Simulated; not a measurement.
# SrBe (hypothetical): pressure against volume, fitted and tested on a withheld row

System: SrBe (hypothetical), 1 Sr and 1 Be in the cell, space group Pm-3m. From the study “Grüneisen parameters and expansion of SrBe (hypothetical, Pm-3m)”.

Method: DFT PBEsol, scalar-relativistic, plane waves, PAW. Settings shared by all rows: cutoff 420 eV, 12×12×12 k-mesh, Methfessel-Paxton occupations, smearing width 0.15 eV.

Each row is one run; the cell is scaled evenly and the fractional positions agree within 0.0002.

Computed values, one withheld (times on 4 threads of Arm Neoverse V2, shared host):

```csv
volume (Å³/atom),pressure (GPa),time
24.521,1.020,0.67 s
24.901,0.498,0.68 s
25.659,-0.448,0.73 s
26.038,?,0.72 s
26.544,-1.402,0.69 s
```

Q: What pressure should the row at volume = 26.038 Å³/atom hold? Fit a suitable law to the other rows.

**Law.** The bulk modulus is B = −dP/d ln V, and it changes with volume, so the pressure is fitted as a parabola in u = ln(V/25.659). In symbols, P = c0 + c1 u + c2 u², with pressure in GPa.

**Fit.** Least squares on 4 rows gives c0 = -0.44792, c1 = -29.9432 and c2 = 53.27.

```csv
volume (Å³/atom),u,computed,fit,computed − fit
24.521,-0.045364,1.020,1.0201,-0.0001
24.901,-0.029986,0.498,0.4979,0.0001
25.659,0,-0.448,-0.4479,-0.0001
26.544,0.033909,-1.402,-1.4020,0.0000
```

At V = 25.659, where u = 0, the slope gives B = −dP/d ln V = 29.9 GPa. The fit crosses zero pressure at u = -0.0146, V = 25.29 Å³/atom.

**Prediction.** At volume = 26.038 Å³/atom, u = 0.014663, so the law predicts -0.8755 GPa. The computed value is -0.875 GPa, within one unit of its last digit of the prediction. The row lies between fitted rows, so this is an interpolation.

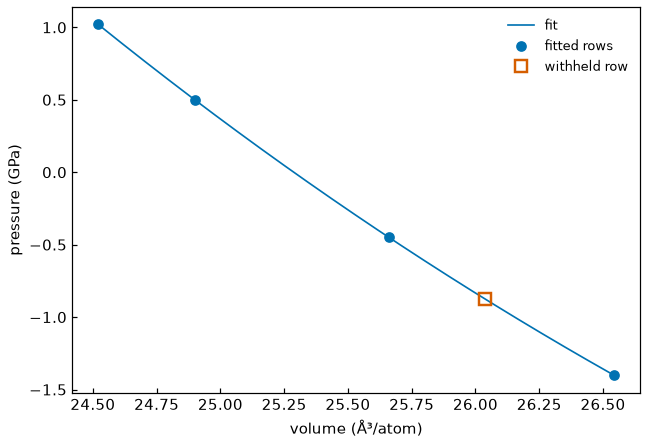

The rows, the fitted law and the withheld row.

[Logs are printed without paths, hosts, clocks, repeated set-up lines and the standing remarks that a program may print on its own settings, such as how far it seeks lower states.]

[Hosts, paths, dates, database ids (printed as entryN), source tags and the programs' standing remarks are cut or masked in the printed files.]

[A step with changed settings may run another functional than the one named; its input shows which.]
